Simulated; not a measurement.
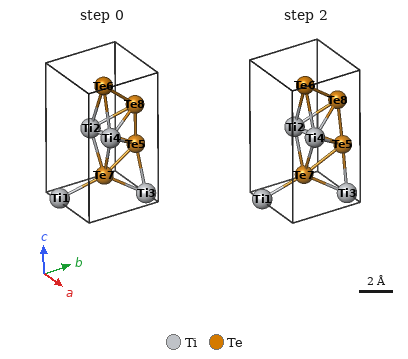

The structure of a crystal of TiTe (a generated structure, set up in P1) (coarse preliminary run) before (left) and after (right) a relaxation, at one scale.

A ball-and-stick model of the cell of the calculation, seen from a free direction.

Computed with DFT PBE, scalar-relativistic, plane waves, PAW. (plane-wave cutoff 420 eV; k-point mesh 6 × 4 × 4; occupations gaussian; smearing width 0.2 eV; no spin polarisation; cell and atoms relaxed; force threshold 0.025 eV/Å; at most 60 steps)

What changed between the two?

The run was cut off at its time limit before the relaxation converged, so the last structure is only a point on the way. The largest move relative to the cell is that of Te5, 0.30 Å roughly along [1 1 0]. By element the largest moves are Te 0.30 Å, Ti 0.20 Å. The drawn cell changes at constant volume: a 4.730 → 4.728 Å (0.0 %), b 5.163 → 5.050 Å (−2.2 %), c 9.168 → 9.376 Å (+2.3 %), γ 89.6° → 90.1°. Near-neighbour distances that change, for instance: Te5–Te7 3.375 → 3.041 Å, Te6–Te8 3.439 → 3.115 Å, Te5–Te8 2.770 → 3.042 Å, Te5–Te7 (another image) 2.781 → 3.046 Å. The space group stays P1 (No. 1). Over 2 geometry steps the energy falls by 1.379 eV per cell of the calculation. The largest force component goes from 3.3 to 0.94 eV/Å. The pressure goes from 3.29 to 0.19 GPa. Cost: 6.4 min on 1 thread of Arm Neoverse V1 (shared host), peak memory 0.85 GiB.
